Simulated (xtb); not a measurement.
**Run report: CH3F2SSi, molecular dynamics (part 1 of 2)**

System: CH3F2SSi, multiplicity 2.
Method: GFN1-xTB, ALPB solvent dmf (xtb 6.7.1).

The geometry was optimised with GFN2-xTB.

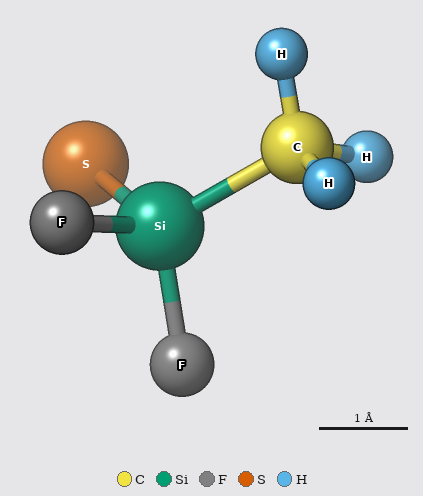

**Figure 1.** The structure as given in the input (ball-and-stick view, seen at a tilt). Bond lengths as drawn: C–H 1.09 Å, C–Si 1.88 Å, F–Si 1.60 Å and S–Si 2.12 Å.

## Input (struc.tmol)
```
$coord
     -1.582759012942     -0.578501858532      1.000383215854  c
      1.316515499243      0.343212058755     -0.832991275735  si
      3.791659880017     -0.932598739764      0.342512860088  f
      1.294292320017     -0.886753983981     -3.593673273940  f
      1.900289693662      4.283820151914     -1.159082415800  s
     -1.763416830456     -2.622278456837      1.055638807738  h
     -1.495756022164      0.101572779199      2.935387178426  h
     -3.286800648562      0.183624687530      0.146397082875  h
$end
```

## File xtb.inp
```
$chrg 0
$spin 1
$md
   temp=500
   time=0.3
   step=0.5
   dump=15.0
   hmass=1
   shake=0
   nvt=false
$end
```

Launch command:
```bash
xtb struc.tmol --input xtb.inp --md --gfn 1 --alpb dmf --parallel 1 | tee struc.out
```

## Log
```
* xtb version 6.7.1
   ID    Z sym.   atoms
    1    6 c      1
    2   14 si     2
    3    9 f      3, 4
    4   16 s      5
    5    1 h      6-8

           -------------------------------------------------
          |                Calculation Setup                |
           -------------------------------------------------

          program call               : xtb struc.tmol --input xtb.inp --md --gfn 1 --alpb dmf --parallel 1
          coordinate file            : struc.tmol
          omp threads                :                     1

           -------------------------------------------------
          |                 G F N 1 - x T B                 |
           -------------------------------------------------

      * Hamiltonian:
        H0-scaling (s, p, d)           1.850000    2.250000    2.000000
        zeta-weighting                 0.000000
      * Dispersion:
        s8                             2.400000
        a1                             0.630000
        a2                             5.000000
        s9                             0.000000
      * Repulsion:
        kExp                           1.500000
        rExp                           1.000000
      * Coulomb:
        alpha                          2.000000
        third order                    atomic
        anisotropic                    false
      * Halogen bond correction:
        rad-scale                      1.300000
        damping                        0.440000

      * Solvation model:               ALPB
        Solvent                        dmf
        Parameter file                 internal GFN1-xTB/ALPB
        Dielectric constant                3.7000E+01
        Reference state                gsolv [1 M gas/solution]
        Free energy shift                  7.9351E-03 Eh       4.9794E+00 kcal/mol
        Temperature                        5.0000E+02 K
        Density                            9.5000E-01 kg/L
        Solvent mass                       7.3100E+01 g/mol
        Interaction kernel             P16
        Born radius scaling (c1)           1.8847E+00
        Born radii integrator          GBOBC
        Born offset                        0.0000E+00 a0       0.0000E+00 AA
        H-bond correction              true
        Ion screening                  false
        Surface tension                    1.0000E-05 Eh       1.5569E+01 dyn/cm
        Grid points                               230 per atom

          ...................................................
          :                      SETUP                      :
          :.................................................:
          :  # basis functions                  38          :
          :  # atomic orbitals                  36          :
          :  # shells                           18          :
          :  # electrons                        31          :
          :  # halogen bonds                     0          :
          :  max. iterations                   250          :
          :  Hamiltonian                  GFN1-xTB          :
          :  restarted?                      false          :
          :  GBSA solvation                   true          :
          :  PC potential                    false          :
          :  electronic temp.          300.0000000     K    :
          :  accuracy                    1.0000000          :
          :  -> integral cutoff          0.2500000E+02      :
          :  -> integral neglect         0.1000000E-07      :
          :  -> SCF convergence          0.1000000E-05 Eh   :
          :  -> wf. convergence          0.2000000E-04 e    :
          :  Broyden damping             0.4000000          :
          :  net charge                          0          :
          :  unpaired electrons                  1          :
          ...................................................

 iter      E             dE          RMSdq      gap      omega  full diag
   1    -19.7978694 -0.197979E+02  0.789E+00    7.19       0.0  T
   2    -19.7993869 -0.151751E-02  0.462E+00    7.63       1.0  T
   3    -19.7805697  0.188171E-01  0.140E+00    7.02       1.0  T
   4    -19.8016597 -0.210900E-01  0.348E-01    7.46       1.0  T
   5    -19.8021750 -0.515298E-03  0.182E-01    7.53       1.0  T
   6    -19.8022212 -0.462250E-04  0.108E-01    7.61       1.0  T
   7    -19.8023408 -0.119548E-03  0.436E-02    7.56       1.0  T
   8    -19.8023569 -0.161772E-04  0.121E-03    7.57      29.2  T
   9    -19.8023569  0.215604E-08  0.642E-04    7.57      55.0  T
  10    -19.8023569  0.762913E-09  0.673E-04    7.57      52.5  T
  11    -19.8023569 -0.417397E-08  0.330E-05    7.57    1072.8  T
  12    -19.8023569 -0.110241E-10  0.156E-06    7.57   22618.2  T

   *** convergence criteria satisfied after 12 iterations ***

         #    Occupation            Energy/Eh            Energy/eV
      -------------------------------------------------------------
         1        2.0000           -0.8607689             -23.4227
       ...           ...                  ...                  ...
        10        2.0000           -0.5236075             -14.2481
        11        2.0000           -0.5183363             -14.1046
        12        2.0000           -0.5136440             -13.9770
        13        2.0000           -0.4973176             -13.5327
        14        2.0000           -0.4490210             -12.2185
        15        1.6328           -0.4355122             -11.8509
        16        1.3672           -0.4344782             -11.8228 (HOMO)
        17                         -0.1562859              -4.2528 (LUMO)
        18                         -0.1338411              -3.6420
        19                         -0.1223058              -3.3281
        20                         -0.0964375              -2.6242
        21                         -0.0629332              -1.7125
       ...                                ...                  ...
        36                          0.8895070              24.2047
      -------------------------------------------------------------
                  HL-Gap            0.2781923 Eh            7.5700 eV
             Fermi-level           -0.3651886 Eh           -9.9373 eV

 SCC (total)                   0 d,  0 h,  0 min,  0.008 sec
 SCC setup                      ...        0 min,  0.000 sec (  2.324%)
 Dispersion                     ...        0 min,  0.000 sec (  0.283%)
 classical contributions        ...        0 min,  0.000 sec (  0.090%)
 integral evaluation            ...        0 min,  0.002 sec ( 21.391%)
 iterations                     ...        0 min,  0.003 sec ( 39.227%)
 molecular gradient             ...        0 min,  0.003 sec ( 35.093%)
 printout                       ...        0 min,  0.000 sec (  1.424%)

         :::::::::::::::::::::::::::::::::::::::::::::::::::::
         ::                     SUMMARY                     ::
         :::::::::::::::::::::::::::::::::::::::::::::::::::::
         :: total energy             -19.704516583074 Eh    ::
         :: w/o Gsasa/hb/shift       -19.699805875450 Eh    ::
         :: gradient norm              0.032474408607 Eh/a0 ::
         :: HOMO-LUMO gap              7.569997190122 eV    ::
         ::.................................................::
         :: SCC energy               -19.802356945673 Eh    ::
         :: -> electrostatic           0.030143513863 Eh    ::
         :: -> Gsolv                  -0.007699585989 Eh    ::
         ::    -> Gelec               -0.002988878365 Eh    ::
         ::    -> Gsasa               -0.012159629414 Eh    ::
         ::    -> Ghb                 -0.000486210465 Eh    ::
         ::    -> Gshift               0.007935132256 Eh    ::
         :: repulsion energy           0.100463872700 Eh    ::
         :: dispersion energy         -0.002623510100 Eh    ::
         :: halogen bond corr.         0.000000000000 Eh    ::
         :: add. restraining           0.000000000000 Eh    ::
         :: total charge              -0.000000000000 e     ::
         :::::::::::::::::::::::::::::::::::::::::::::::::::::

           -------------------------------------------------
          |                Property Printout                |
           -------------------------------------------------

    * Orbital Energies and Occupations

         #    Occupation            Energy/Eh            Energy/eV
      -------------------------------------------------------------
         1        2.0000           -0.8607689             -23.4227
       ...           ...                  ...                  ...
         4        2.0000           -0.6294652             -17.1286
         5        2.0000           -0.5839822             -15.8910
         6        2.0000           -0.5585212             -15.1981
         7        2.0000           -0.5521150             -15.0238
         8        2.0000           -0.5484176             -14.9232
         9        2.0000           -0.5429530             -14.7745
        10        2.0000           -0.5236075             -14.2481
        11        2.0000           -0.5183363             -14.1046
        12        2.0000           -0.5136440             -13.9770
        13        2.0000           -0.4973176             -13.5327
        14        2.0000           -0.4490210             -12.2185
        15        1.6328           -0.4355122             -11.8509
        16        1.3672           -0.4344782             -11.8228 (HOMO)
        17                         -0.1562859              -4.2528 (LUMO)
        18                         -0.1338411              -3.6420
        19                         -0.1223058              -3.3281
        20                         -0.0964375              -2.6242
        21                         -0.0629332              -1.7125
        22                         -0.0589893              -1.6052
        23                         -0.0396937              -1.0801
        24                         -0.0384724              -1.0469
        25                          0.0000935               0.0025
        26                          0.0026809               0.0730
        27                          0.0414358               1.1275
       ...                                ...                  ...
        36                          0.8895070              24.2047
      -------------------------------------------------------------
                  HL-Gap            0.2781923 Eh            7.5700 eV
             Fermi-level           -0.3651886 Eh           -9.9373 eV

  Mulliken/CM5 charges         n(s)   n(p)   n(d)
     1     -0.14812 -0.25641   0.998  3.150  0.000
     2      0.52682  0.39944   1.033  1.346  1.094
     3     -0.24822 -0.22668   1.765  5.483  0.000
     4     -0.24813 -0.22659   1.765  5.483  0.000
     5     -0.08078 -0.05476   1.928  4.161 -0.008
     6      0.07308  0.12889   0.927  0.000  0.000
     7      0.06278  0.11816   0.937  0.000  0.000
     8      0.06257  0.11795   0.937  0.000  0.000

Wiberg/Mayer (AO) data.
largest (>0.10) Wiberg bond orders for each atom

 ---------------------------------------------------------------------------
     #   Z sym  total        # sym  WBO       # sym  WBO       # sym  WBO
```

Timing: the xtb run behind this (8 atoms in its input) needed 3.6 s on one thread of Arm Neoverse V1. The host was shared with other jobs, which can slow a run.
